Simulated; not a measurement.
# Band-structure calculation of ZnO

System: ZnO (slab, 2 atoms in the cell).
Method: DFT PBE+D3(BJ), scalar-relativistic, plane waves, PAW, no spin polarisation.

It belongs to a series of runs on one base structure; here: field of +0.10 V/A along the normal, atoms held.

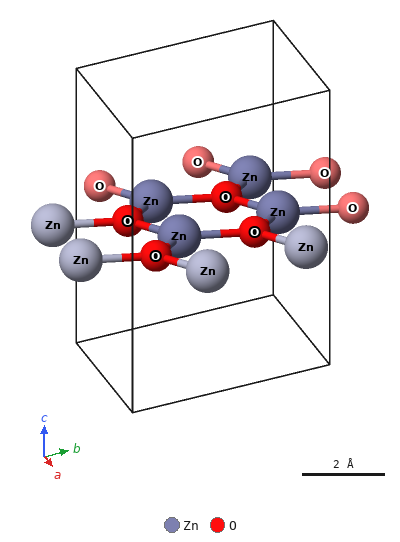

**Figure 1.** The structure (ball-and-stick view of the 2 × 2 repeat of the cell, with the vacuum cut short, seen slightly off an axis; neighbours outside the cell are drawn fainter). Near neighbours in the crystal (not all of them lie inside the picture): Zn has 3 O at 1.89 Å; O has 3 Zn at 1.89 Å.

**Input file**
```yaml
crystal:
  lattice:
    - [3.2709157894, 0.0, 0.0]
    - [-1.6354578947, 2.8326961672, 0.0]
    - [0.0, 0.0, 28.0]
  atoms:
    - { symbol: Zn, position: [0.3333333333, 0.6666666667, 0.5] }
    - { symbol: O, position: [0.6666666667, 0.3333333333, 0.5] }
  periodic: [true, true, false]
basis:
  ecutwfc: 420
kpoints:
  mp_grid: { grid: [12, 12, 1] }
  band_path:
    path:
      - [0, 0, 0]
      - [0.5, 0, 0]
      - [0.3333333333333, 0.3333333333333, 0]
      - [0, 0, 0]
    npoints: 8
hamiltonian:
  xc: pbe
  dispersion: d3bj
scf:
  occupations: { method: gaussian, width: 0.02 }
output:
  forces: true
  stress: true
  eigenvalues: true
  write_density: true
  write_potential: true
  elf: true
  volumetric_format: npy
efield:
  axis: 3
  amplitude: 0.1
```

Run on 1 thread of Intel Xeon @ 2.70GHz, 189 GiB of memory available, shared host.

Launched with:
```bash
dft run input.yaml --threads 1 --pin off --max-ram 2560MiB --backend cpu --events-out ev --progress --plain --runs-dir out
```

**Output**
```
Engine: dft, x86_64-unknown-linux-gnu
Pseudopotentials: kind: paw
Pseudopotential: Zn, paw, valence charge 12, recommended cutoff 420 eV (normal), Zn.paw
Pseudopotential: O, paw, valence charge 6, recommended cutoff 420 eV (normal), O.paw
Functional definition: PBE
  parameter kappa = 0.804
  parameter beta = 0.06672455060314922
  exchange = pbe_x(kappa = kappa, mu = beta*pi^2/3)
  correlation = pbe_c(beta = beta)
Crystal: 2 atoms, lattice volume = 259.434 Å³
Basis set: ecut = 420 eV, 5169 PW (Γ), exchange–correlation on 48×48×384 points (8 copies of the dense FFT grid, shifted against one another)
Bands: 13, of which v1, the nominal top of the filled ones, is band 9 counted from 1 (8 counted from 0)
Symmetry: 6 space group operations
k-points: 19 of 144 (time reversal used)
Non-local potential: Zn, projectors of the file, l = 0: 2, l = 1: 2, l = 2: 3, l = 3: 1
Non-local potential: O, projectors of the file, l = 0: 2, l = 1: 2, l = 2: 1
PAW form: soft (Blöchl's): semilocal exchange-correlation on the pseudo side does not see the compensation charge
PAW one-centre angular grid: Zn, 590 points (default); XC on 64 Gauss nodes
PAW one-centre angular grid: O, 110 points (default); XC on 64 Gauss nodes
Initial density: superposition of atomic densities (neutral atoms: chi_scale 0, normalization atom, screened)
Initial wavefunctions: pseudopotential atomic-orbital guess
Functional: x = pbe(κ = 0.804, μ = 0.2195149727645171), c = pbe(β = 0.06672455060314922)
SCF iter   1: F=—  HF=-3888.675937 eV  |F-HF|=—  |Δ(HF+E_count)|=         —  Δρ=4.95e-2  dr2=7.42e0  ethr=3.10e-3  p=0.013 e·Å  V_vac-E_F(+/−)=7.18/5.89 eV  ⟨swp⟩=8.1  Hψ=1971  notcnv=0
efield: sawtooth ramp at fractional position 0.7857 (placed from the atoms, in the widest stretch of the axis that holds none; the zero of the levels goes with the place), width 0.4286; the density the first Hamiltonian is built on has a dipole p = 0.013 e·Å; `efield.dipole_correction` is off, so that where the cell repeats along the axis the dipole's images put a field D = 8.77e-3 V/Å through it; the planar-averaged density in the ramp window peaks in size at 3.4e-6 e/Å³
preconditioner: auto → none  [insulator: Δε(μ)=2.882 eV  Ē_g=12.955 eV  σ=0.020 eV  W_gap=1.00  n_scr=14 (ndim 8)  ℏωp=9.8 eV  f_vac=0.836  D(μ)=0.00/eV (n_scr^D=0)  ε∞_Penn≈1.6]
SCF iter   2: F=—  HF=-3887.584554 eV  |F-HF|=—  |Δ(HF+E_count)|=    1.09e0  Δρ=4.76e-2  dr2=4.20e0  ethr=3.10e-3  p=0.009 e·Å  V_vac-E_F(+/−)=4.19/2.84 eV  ⟨swp⟩=3.9  Hψ=815  notcnv=0
SCF iter   3: F=—  HF=-3886.603779 eV  |F-HF|=—  |Δ(HF+E_count)|=   9.81e-1  Δρ=7.49e-3  dr2=1.25e-1  ethr=3.10e-3  p=0.013 e·Å  V_vac-E_F(+/−)=5.41/4.14 eV  ⟨swp⟩=3.1  Hψ=696  notcnv=0
SCF iter   4: F=—  HF=-3886.598395 eV  |F-HF|=—  |Δ(HF+E_count)|=   5.38e-3  Δρ=5.93e-3  dr2=7.96e-2  ethr=6.92e-4  p=0.005 e·Å  V_vac-E_F(+/−)=4.86/3.43 eV  ⟨swp⟩=3.3  Hψ=744  notcnv=0
SCF iter   5: F=—  HF=-3886.572902 eV  |F-HF|=—  |Δ(HF+E_count)|=   2.55e-2  Δρ=2.32e-3  dr2=2.01e-2  ethr=4.42e-4  p=0.010 e·Å  V_vac-E_F(+/−)=4.78/3.46 eV  ⟨swp⟩=2.5  Hψ=601  notcnv=0
SCF iter   6: F=—  HF=-3886.567258 eV  |F-HF|=—  |Δ(HF+E_count)|=   5.64e-3  Δρ=4.58e-4  dr2=4.16e-4  ethr=1.12e-4  p=0.011 e·Å  V_vac-E_F(+/−)=4.93/3.62 eV  ⟨swp⟩=3.4  Hψ=505  notcnv=0
SCF iter   7: F=—  HF=-3886.567218 eV  |F-HF|=—  |Δ(HF+E_count)|=   4.00e-5  Δρ=1.69e-4  dr2=1.11e-4  ethr=2.31e-6  p=0.011 e·Å  V_vac-E_F(+/−)=4.97/3.65 eV  ⟨swp⟩=2.9  Hψ=559  notcnv=0
SCF iter   8: F=—  HF=-3886.567190 eV  |F-HF|=—  |Δ(HF+E_count)|=   2.88e-5  Δρ=6.19e-5  dr2=1.36e-5  ethr=6.17e-7  p=0.012 e·Å  V_vac-E_F(+/−)=4.96/3.65 eV  ⟨swp⟩=2.8  Hψ=440  notcnv=0
SCF iter   9: F=—  HF=-3886.567218 eV  |F-HF|=—  |Δ(HF+E_count)|=   2.80e-5  Δρ=1.01e-5  dr2=3.86e-7  ethr=7.57e-8  p=0.011 e·Å  V_vac-E_F(+/−)=4.96/3.65 eV  ⟨swp⟩=2.4  Hψ=417  notcnv=0
SCF iter  10: F=-3886.567217 eV  HF=-3886.567217 eV  |F-HF|=1.94e-10  |Δ(HF+E_count)|=   9.52e-8  Δρ=1.56e-6  dr2=4.21e-9  ethr=5.56e-10  p=0.011 e·Å  V_vac-E_F(+/−)=4.96/3.65 eV  ⟨swp⟩=14.4  Hψ=2430  notcnv=0
SCF 1 converged in 10 iterations: F = -3886.567217 eV  dr2 = 4.21e-9
  greatest PAW one-centre occupation: 0.988 electrons in one spin orbital (limit 2), on the Zn atom at site 0 (counted from 0), in its partial waves of l = 2
```

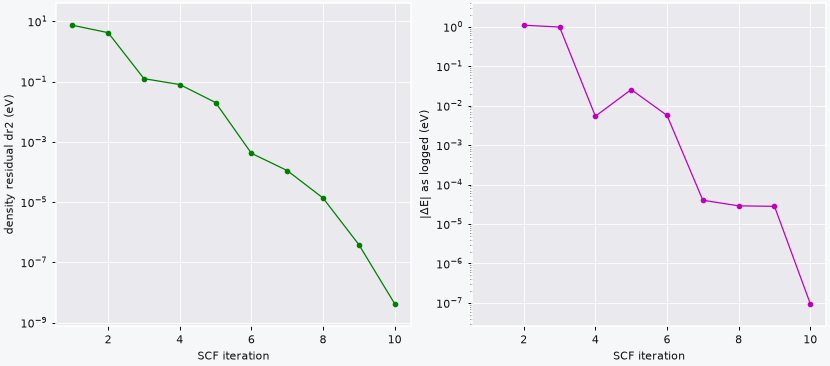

**Figure 2.** Convergence of the self-consistent field: density residual dr2 and size of the energy change against the SCF iteration. The residual falls at every step.

```
NSCF: frozen V_eff on 25 k-points
efield: sawtooth ramp at fractional position 0.7857 (kept from the solve that this one continues, or follows in the run), width 0.4286; the density the first Hamiltonian is built on has a dipole p = 0.011 e·Å; `efield.dipole_correction` is off, so that where the cell repeats along the axis the dipole's images put a field D = 7.95e-3 V/Å through it; the planar-averaged density in the ramp window peaks in size at 2.7e-6 e/Å³
WARN: The output density's exchange-correlation potential varies sharply where the density is thin. Do not read a vacuum level from v_tot or v_xc, or from such a field of the output density. On a cell that repeats whose density bears no net charge and no dipole along the vacuum's axis use v_es (v_loc + v_h of the components); under efield.dipole_correction with no amplitude use v_es + v_field, which holds any external_charges[].barrier, or the levels of the report's work_function block, which leave it out; under a non-zero efield.amplitude the vacuum is tilted and has no level; on a cell that repeats and bears such a dipole with no correction it is tilted too, and efield.dipole_correction with no amplitude gives each side of its ramp a level where efield: is served; in a cell that repeats whose density bears a net charge (total_charge, or a fill off its count) it is curved and has none; of a slab under crystal.periodic whose density bears no net charge use v_es, which has a level on each side, short of where the two are joined; of another it falls or rises all the way out and has none; of a slab beside external_charges read slab_vacuum_level instead, which it has where they leave it neutral. The grid or the basis barely resolves most such structure, and the values can differ between equally converged runs; as a rule a tighter scf.convergence.dr2_threshold does not remove it. Where the density itself ripples (under the LDA too) a higher basis.ecutwfc lessens it. The files hold the spikes' plane waves up to the density's cutoff. Files: v_tot_of_output_density and the like, and their columns of v_z.tsv (output.write_potential); v_xc_of_output_density and the like, and their columns of v_comp_z.tsv (output.write_potential_components). Measured: with its Gaussian average of σ = 0.25 Å subtracted twice, the exchange-correlation potential is over 0.1 eV at 20 of the grid points where the equally averaged density (valence and model cores) is under 1e-3 e/Å³, and 0.176 eV at the most among them, at an averaged density of 3.9e-7 e/Å³. The input density's (outcome.potential() and, of a run that writes arrays, v_tot and v_xc) is over 0.1 eV, so measured, at 7 points of its own thin density, 0.195 eV at the most. See output.write_potential in the manual, Limitations
SCF converged after 10 iterations
Free energy (F): -3886.567217 eV
Harris-Foulkes:  -3886.567217 eV  (|F-HF|=1.94e-10)
Internal energy: -3886.567217 eV  (E = F + TS)
E sigma→0 (E₀):  -3886.567217 eV
Fermi energy:    -4.337828 eV
Dipole field:    D = 0.007940 V/Å  (p = 0.011384 e·Å, saw-weighted)
Work function:   not extracted (applied field tilts the vacuum); planar V_es + V_field profile in the machine report
Levels:          The Fermi level and band energies are counted from a zero that moves with the ramp; work functions are not
--- Per-component energies (eV) ---
  E_band       = -191.398392
  E_kinetic    = 304.301597
  E_local      = -22566.615438  (includes V_loc(G=0)·N_el)
  E_nonlocal   = 665.900087
  E_hartree    = 10992.785198
  E_xc         = -209.343763
  E_vxc        = -143.923066  (∫ρ·V_xc dr)
  E_paw        = -1988.457312  (= ΣΔE_a)
  E_vpaw       = -436.634147  (= ΣTr[D̂ρ^β])
  E_aug_tail   = 0.002110  (compensation charges beyond the density's cutoff)
  E_efield     = -0.001138  (sawtooth field / dipole correction)
  E_vefield    = -0.001138  (∫n·V_field dr)
  E_ewald      = 8915.024551
  E_disp       = -0.163110  (pairwise vdW)
  E_smearing   = -0.000000  (= −TS)
  E_closure    = 0.000000  (closes the sum)
  Σ components = -3886.567217   (vs F -3886.567217, Δ=0.00e0)
--- Forces (eV/Å), atoms counted from 1 ---
  atom   1  Zn    -0.00000000    -0.00000000     0.03188090
  atom   2  O      0.00000000     0.00000000    -0.03185658
  max |Σ_I F_I| component: 2.43e-5 eV/Å
--- 2D stress c σ (N/m, compression-positive) ---
        0.002937       0.000000       0.000000
        0.000000       0.002937       0.000000
        0.000000       0.000000       0.000000
  P = ½ c Tr σ = 0.0029 N/m
--- Band table (eV; the first three rows and the last of 19) ---
  k-point 0: bands = ["-22.7054", "-11.3562", "-11.3562", "-9.9824", "-9.9448", "-9.9448", "-7.7511", "-5.1660", "-5.1660", "-3.5099", "-0.8055", "-0.2458", "0.2675"]
  k-point 1: bands = ["-22.6736", "-11.3708", "-11.3091", "-9.9992", "-9.9727", "-9.9476", "-7.6320", "-5.5666", "-5.2863", "-3.1150", "-0.7087", "-0.1255", "0.4097"]
  k-point 2: bands = ["-22.5859", "-11.3964", "-11.1731", "-10.1264", "-9.9551", "-9.9469", "-7.3217", "-6.3438", "-5.6146", "-2.3457", "-0.4369", "0.2397", "0.8290"]
  k-point 18: bands = ["-22.1499", "-10.9150", "-10.4536", "-10.1148", "-10.0725", "-9.2919", "-8.9483", "-8.8483", "-5.9248", "1.6396", "2.1385", "3.7749", "4.4357"]
```

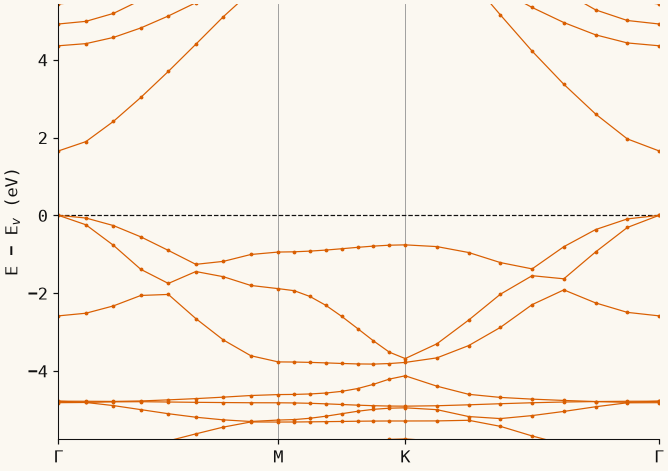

**Figure 3.** Band structure along Γ–M–K–Γ, with energies from the valence-band top. There is a gap of 1.66 eV on this path, direct, at Γ.

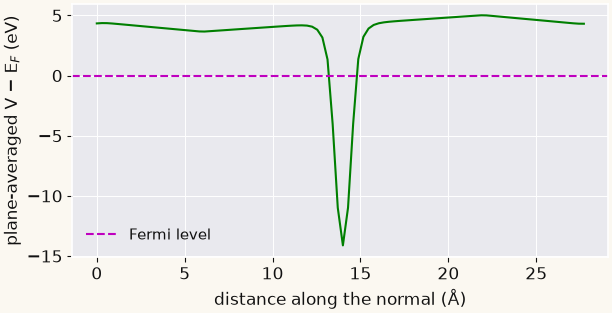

**Figure 4.** Plane average of the electrostatic potential energy of an electron across the cell, from the Fermi level.

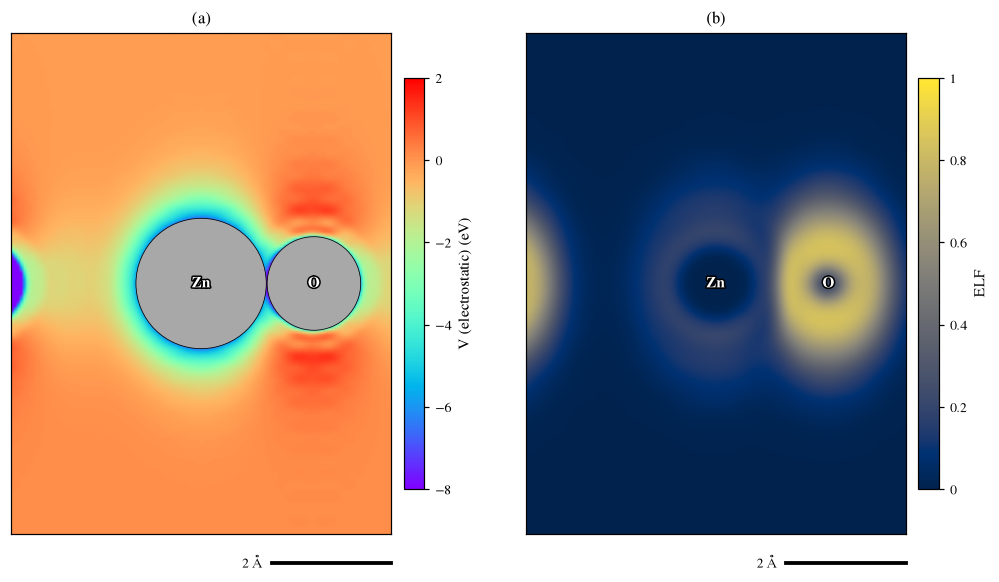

**Figure 5.** (a) electrostatic potential (local pseudopotential plus Hartree) felt by an electron; (b) ELF on the (110) plane of the calculation cell, a cut from vacuum to vacuum. Grey discs, where drawn, cover atomic cores. The section cuts through Zn and O sites. Zn–O (1.89 Å): the ELF is about 0.30 at the midpoint. The fields are those of the smooth PAW valence density.

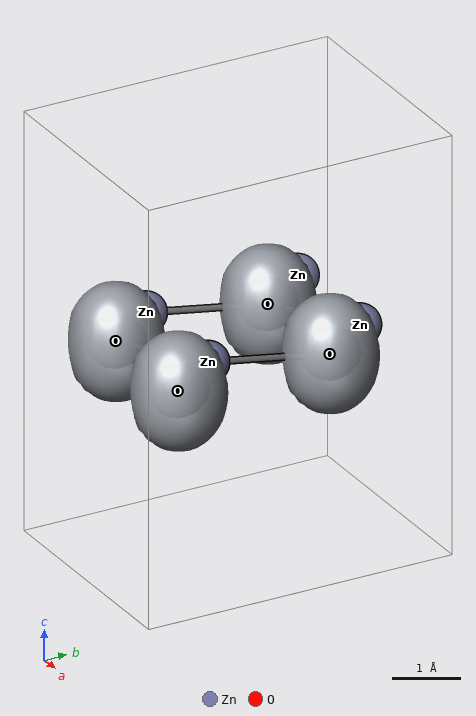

**Figure 6.** Isosurface of the ELF at 0.75 (grey), seen slightly off an axis. Only the valence region is drawn (cores and ρ < 0.01 e/Å³ removed). Sticks mark near contacts. Counts are for one cell; the picture repeats the cell along the surface.  Values along the shortest contacts: Zn–O (1.89 Å): the ELF is about 0.30 at the midpoint.

**Key numbers**

```csv
quantity,value
outcome,converged
electrons treated,18
free energy,−3886.5672 eV
Fermi energy,−4.338 eV
gap on the k-point mesh,1.66 eV
gap on the band path,1.66 eV
largest force (length of the vector),0.032 eV/Å
wall time,18 s
peak memory,0.44 GiB
```

**Remarks**

Warnings of the run: the exchange-correlation potential is rough where the density is thin.
